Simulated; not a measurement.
# Neighbours in InH₃, shell by shell

InH₃ (space group Pm3̄m, No. 221), a = 3.823 Å. This is the relaxed structure, by PBEsol.

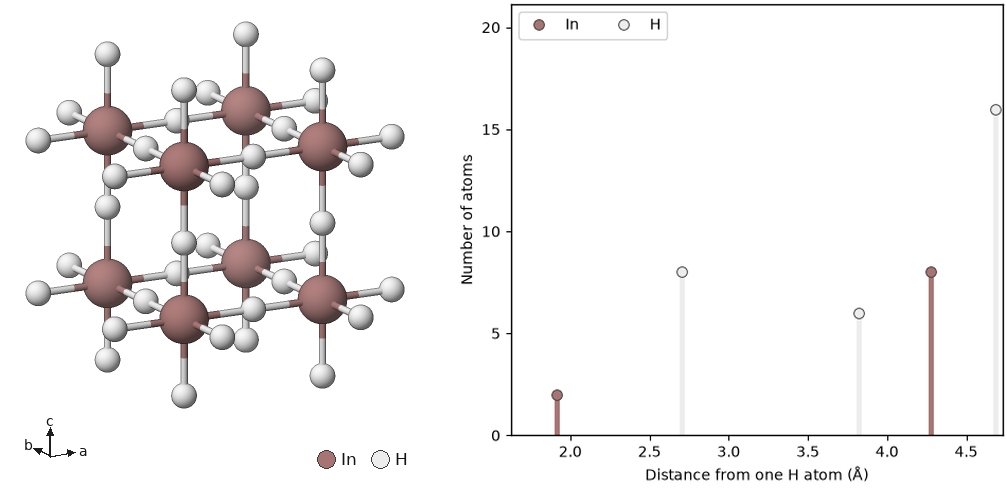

Counting outward from one H, the atoms come in shells: 2 In at 1.91 Å, 8 H at 2.70 Å, 6 H at 3.82 Å and 8 In at 4.27 Å. These are the distances at which a pair distribution function of the crystal peaks. The nearest other H atoms lie 2.70 Å away, 1.41 times as far as the first shell.

| distance (Å) | element | atoms |
| --- | --- | --- |
| 1.911 | In | 2 |
| 2.703 | H | 8 |
| 3.823 | H | 6 |
| 4.274 | In | 8 |
| 4.682 | H | 16 |

This arrangement was built for the calculation; it isn't taken from a measured crystal.

Measured cost: 2.1 s on 4 threads of Arm Neoverse V1, shared host (cell relaxation, PBEsol, InH3, 4 atoms, k-mesh 10×10×10, cutoff 420 eV).
